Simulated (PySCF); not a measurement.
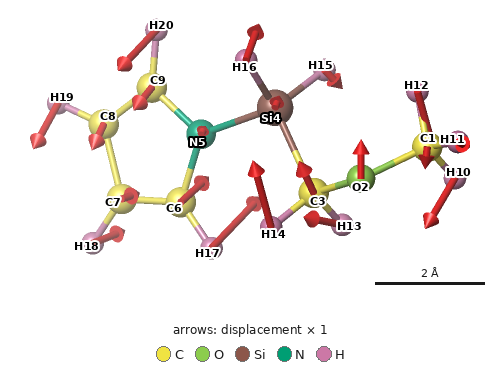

This is a relaxation of C6H11NOSi. The starting structure is drawn; red arrows show the displacements, at their true length. The two geometries are superimposed by the best rigid fit.

A ball-and-stick model, seen at a tilt.

The start comes from GFN2-xTB. Its atoms were then displaced at random by about 0.01 Å.

Level of theory: PBE0-D3(BJ)/def2-SVP geometry optimisation, gas phase (PySCF). 

Atoms of which element are displaced furthest, and by how much?

Answer. Hydrogen: up to 1.99 Å, against 1.08 Å for carbon.

What did the optimiser do to the structure, and how much energy did it gain?

Answer. The largest move after the best rigid fit is that of H17, 1.99 Å. By element the largest moves are H 1.99 Å, C 1.08 Å, O 0.74 Å, Si 0.34 Å, N 0.25 Å. Near-neighbour distances that change, for instance: C1–H10 1.072 → 1.108 Å, C8–C9 1.339 → 1.375 Å, C6–C7 1.347 → 1.375 Å, C1–H11 1.072 → 1.099 Å. Bond angles that change, for instance: O2–C3–H14 103.5° → 108.0°, C3–Si4–N5 106.6° → 110.9°, H10–C1–H11 112.2° → 108.5°. Among other motions, torsion angles change about Si4–N5 by about 75°, C3–Si4 by about 20°, O2–C3 by about 20°. After 29 geometry steps the energy has fallen by 6.45 kcal/mol. Cost: 9.4 min on 1 thread of Arm Neoverse V1 (shared host).
